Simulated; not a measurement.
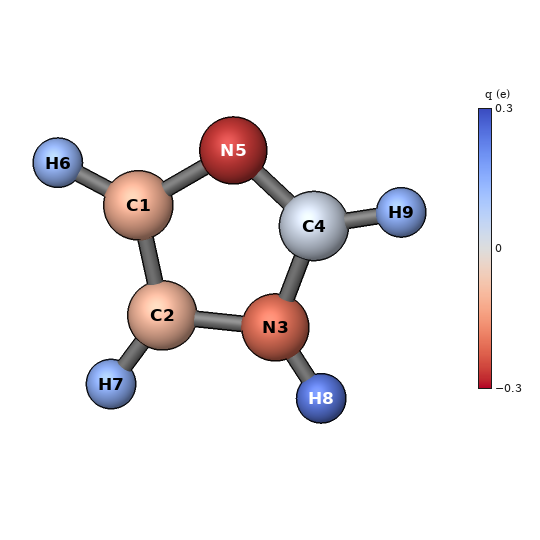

Atoms are coloured by their Mulliken charges. The geometry was computed by an optimisation with PBE0-D4/def2-TZVP. No frequency run is at hand to confirm it as a minimum. Method: RKS PBE0-D4/def2-TZVP.

List the Mulliken charges.

| atom | value (e) |
| --- | --- |
| C1 | −0.11 |
| C2 | −0.10 |
| N3 | −0.20 |
| C4 | 0.03 |
| N5 | −0.27 |
| H6 | 0.13 |
| H7 | 0.14 |
| H8 | 0.23 |
| H9 | 0.14 |

Mulliken values depend strongly on the basis set and can even reverse the polarity of a bond.

Timing: the PBE0-D4/def2-TZVP relaxation behind this (9 atoms in its input) took 13 s of wall time on one NVIDIA H100 GPU, with 2 threads (processor not recorded). The GPU was shared, so the time is rough. The program was a development build.
